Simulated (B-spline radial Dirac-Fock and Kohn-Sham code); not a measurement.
Radium in charge state +2 (Ra²⁺), configuration [Rn]. The calculation used Dirac–Fock ΔSCF energies in intermediate coupling of the two holes, Coulomb rates, valence shells as spectators (a B-spline radial code).

Before looking at the plot, say what to expect. Its caption: The Auger multiplet of an M4 hole with both final holes in N45, broadened by 1.0 eV full width. Kinetic energies count from the vacuum level; very weak lines are left out. Lines are named by their largest jj component, which in light atoms can differ from the customary names.

The strongest line is M4-N4N5 J=4 at 1.9397 keV (29 % of the multiplet), followed by M4-N4N4 J=2 at 1.9110 keV (26 %), M4-N4N5 J=3 at 1.9468 keV (14 %), M4-N4N5 J=2 at 1.9425 keV (13 %). The lines shown span 1.900 keV to 1.975 keV.

Here it is:

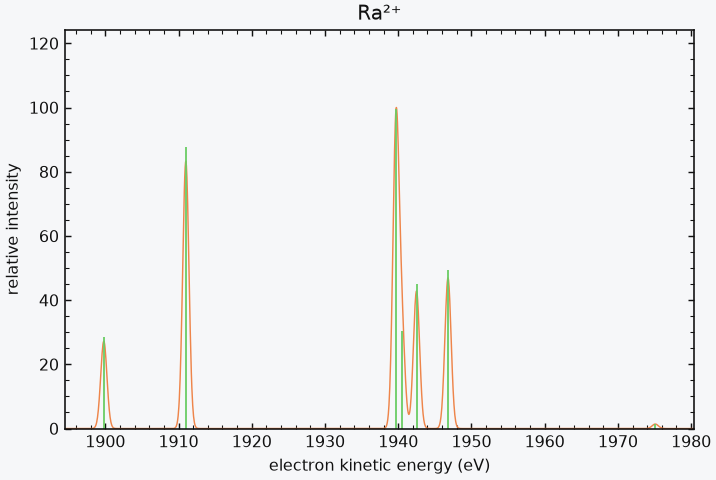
